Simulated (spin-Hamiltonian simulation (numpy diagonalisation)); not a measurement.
# Energy levels of a nitrogen-centred radical in a magnetic field

Levels of a spin Hamiltonian for a nitrogen-centred radical with the field along y. Spin S = 1/2; g = 2.0054, 2.0044 and 2.0022 along x, y and z; A⊥(¹⁴N) = 17.8 MHz and A∥(¹⁴N) = 112 MHz.

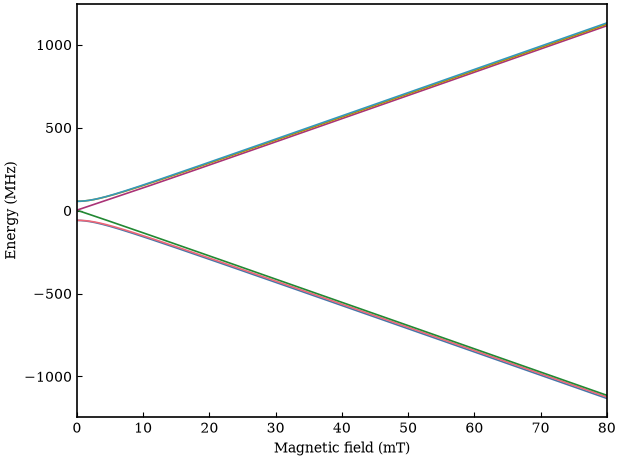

The diagram has 6 levels: 2S + 1 = 2 for the electron spin times 2I + 1 = 3 for the ¹⁴N nucleus. At zero field they fall into three groups between 0 and 115 MHz above the lowest. The splitting comes from the hyperfine coupling alone. Towards strong fields the slopes approach ±g μ_B/2h = ±14.0 GHz/T.

Values given without a source come from calculations.
